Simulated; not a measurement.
The crystal is MoTe2/MoTe2 (multilayer of trigonal-prismatic sheets).

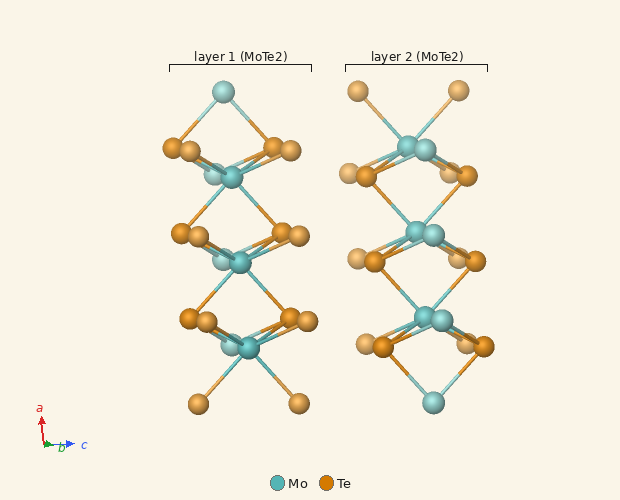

The structure (molybdenum teal, tellurium orange). 3×1×1 cells are drawn. Some periodic images of atoms are drawn too.

The cell holds 6 atoms: 2 Mo and 4 Te. Its edges and angles: a = 3.439 Å, b = 3.439 Å, c = 43.800 Å, α = 90.0°, β = 90.0°, γ = 120.0°. Regions: layer 1 (MoTe2), 3 atoms (1 Mo and 2 Te); layer 2 (MoTe2), 3 atoms (1 Mo and 2 Te). Vacuum lies along c.

```xyz
6
Lattice="3.4388 0.0000 0.0000 -1.7194 2.9781 0.0000 0.0000 0.0000 43.8000" Properties=species:S:1:pos:R:3
Mo    0.0000    1.9854   18.5639
Te    1.7194    0.9927   20.3826
Te    1.7194    0.9927   16.7491
Mo    1.7194    0.9927   25.2361
Te    0.0000    1.9854   27.0509
Te    0.0000    1.9854   23.4174
```

The structure was relaxed with PBEsol-D3(BJ). At the settings of the band run the largest force is still 0.11 eV/Å. The runs that relaxed it are not among those shown. Spin-orbit coupling is left out unless a run names it. PAW set soft_2, made with PBE.

Gaps computed with an electronic-structure code without a self-energy: PBEsol 0.65 eV and HSE06 1.05 eV.

**Question.** Estimate the G0W0@PBEsol gap with 9×9×1 mesh, 596 empty bands, screening to 70 eV, default PAW files.

About 1.06 eV: on its mesh the run moves the gap from 0.74 eV by +0.42 eV, and the mesh misses the edges by 0.09 eV. Among the scalar-relativistic levels given, HSE06 is nearest (−0.01 eV). Bands and cutoff are finite, so the gap is not at the basis limit. The miss can reach some tenths of an eV and take either sign; the mesh is an error of its own. The mesh in the plane is coarse for a sheet; gap and any exciton binding can still move on denser ones. The many-body steps are scalar-relativistic: spin-orbit coupling is not in them.

Wall times of the underlying runs (Te2Mo, 6 atoms, cutoff 420 eV), all on 1 × NVIDIA H100 80GB HBM3 (shared by up to 6 runs) with 3 threads of AMD EPYC 7R13 (Zen 3), shared host:

| run | level | k-mesh | empty bands | screening cutoff | frequencies | wall time |
| --- | --- | --- | --- | --- | --- | --- |
| SCF and bands | PBEsol | 6×6×1 | – | – | – | 18 s |
| G0W0 | PBEsol | 9×9×1 | 596 | 70 eV | contour deformation | 5.2 min |
| SCF and bands | HSE06 | 6×6×1 | – | – | – | 45 s |

[Paths, hosts, dates, memory and timing lines, banners, echoed tables and standing remarks are left out of the program output.]

[Logs are printed without paths, hosts, clocks, repeated set-up lines and the standing remarks that a program may print on its own settings, such as how far it seeks lower states.]

[Runs of the session that timed out or met a known fault of the program may be left out.]

[Cells called generated may have been cut or substituted from an entry of the Crystallography Open Database or the Materials Project.]

[Hosts, paths, dates, database ids (printed as entryN), source tags and the programs' standing remarks are cut or masked in the printed files.]
